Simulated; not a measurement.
**SiH4···H2O···H2O: density, localisation and related maps**

Input

```
crystal:
  periodic: [false, false, false]
  atoms:
    - {symbol: Si, position_ang: [-1.058146, 0.035108, -1.472628]}
    - {symbol: H, position_ang: [-1.246637, -0.441683, -0.075598]}
    - {symbol: H, position_ang: [-2.190740, -0.524859, -2.264451]}
    - {symbol: H, position_ang: [-1.118687, 1.510904, -1.541057]}
    - {symbol: H, position_ang: [0.200656, -0.504240, -2.039154]}
    - {symbol: H, position_ang: [1.186128, 0.484415, 0.894437]}
    - {symbol: O, position_ang: [1.184208, 1.137922, 0.176415]}
    - {symbol: H, position_ang: [-0.071910, -1.214983, 1.582285]}
    - {symbol: O, position_ang: [0.702025, -0.908954, 2.065927]}
    - {symbol: H, position_ang: [2.039126, 1.054782, -0.250194]}
    - {symbol: H, position_ang: [0.374177, -0.628411, 2.924019]}
basis:
  gaussian: {orbitals: def2-TZVPP}
hamiltonian: {xc: pbe0, dispersion: d4}
output: {orbitals: {seedname: orbitals}}
```

Launched as:

```sh
dft run in.yaml --threads 4 --pin off --events-out ev --progress --plain --max-ram 9574MiB
```

The reactant side of a reaction path; geometry: PBE0-D4/def2-TZVP.

Level of theory: RKS PBE0-D4/def2-TZVPP.

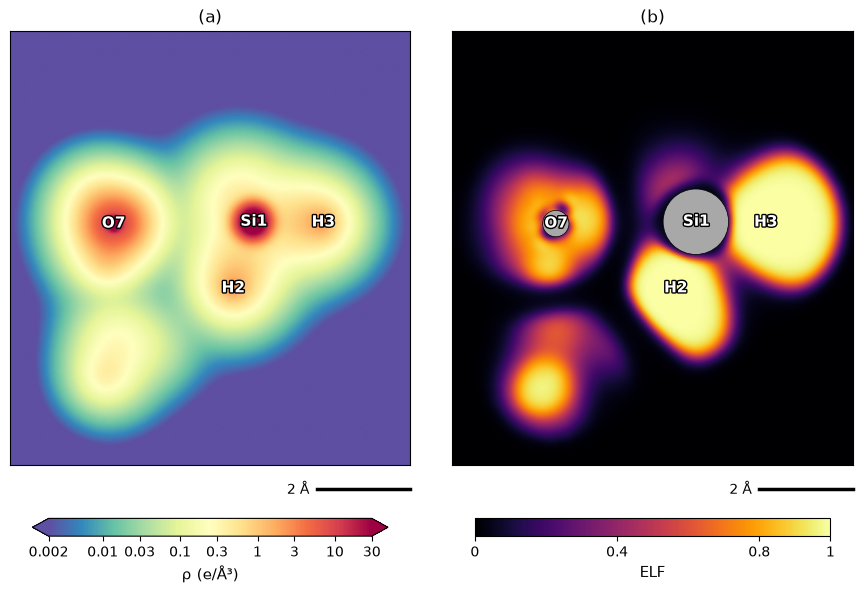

Figure 1. (a) electron density; (b) electron localisation function on the plane of atoms H2, Si1 and H3. Grey discs cover the atomic cores in the ELF map.

Describe what can be read from this map.

The section cuts through Si, H and O sites. Si–H (1.49 Å): ρ at the midpoint is about 0.78 e/Å³; the ELF climbs to about 1 towards the hydrogen, as it does in any bond to H.

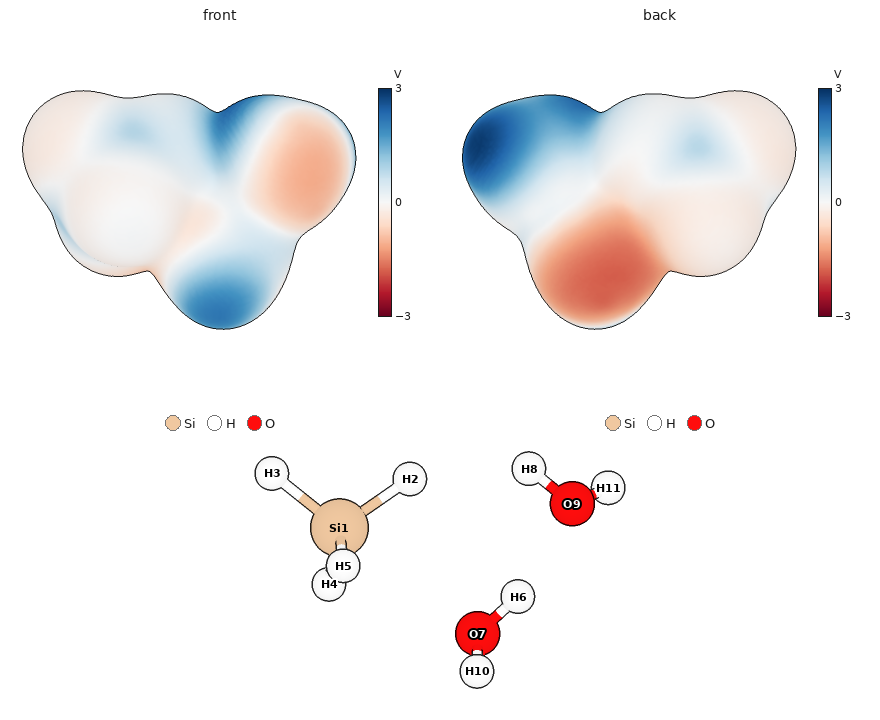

Figure 2. The molecular electrostatic potential painted on the density surface at 0.002 e/bohr³, seen from the front and from behind; the colour scale runs from red (negative) to blue (positive). The bare structure is drawn below in the same view.

Which sites attract a positive test charge, and which a negative one?

A positive charge is drawn to the negative regions and a negative charge to the positive ones. The most negative region (about −1.8 V) lies over O7, the most positive (about +2.8 V) over H11. O7 is a likely acceptor of a hydrogen bond.

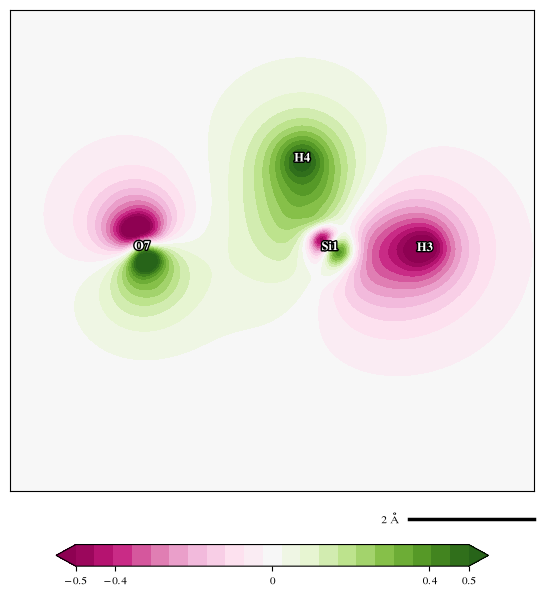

Figure 3. The HOMO−1 on the plane of atoms H3, Si1 and H4 (values in Å⁻³ᐟ²; the overall sign is arbitrary).

What is the character of this orbital?

It lies mainly on Si1 (about 30 %), H3 (about 20 %), O7 (about 15 %), H4 (about 15 %) and O9 (about 10 %). Its energy is −9.35 eV.

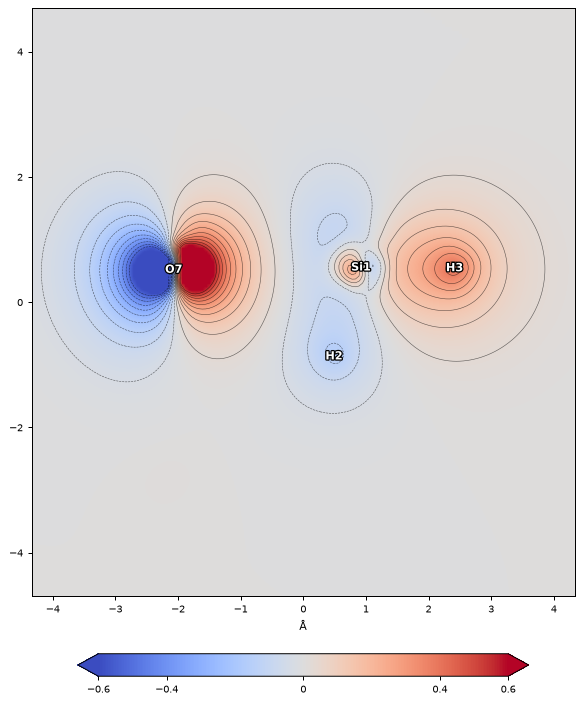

Figure 4. The HOMO on the plane of atoms H2, Si1 and H3 (values in Å⁻³ᐟ²; the overall sign is arbitrary).

Describe this orbital and give its energy.

It lies mainly on O7 (about 70 %) and H3 (about 10 %); largely a lone pair of O7. Its energy is −8.41 eV.

Timing: the PBE0-D4/def2-TZVPP run behind this (11 atoms in its input) took 4 s of wall time on 4 threads of AMD EPYC. The host was shared, and the program was a development build.
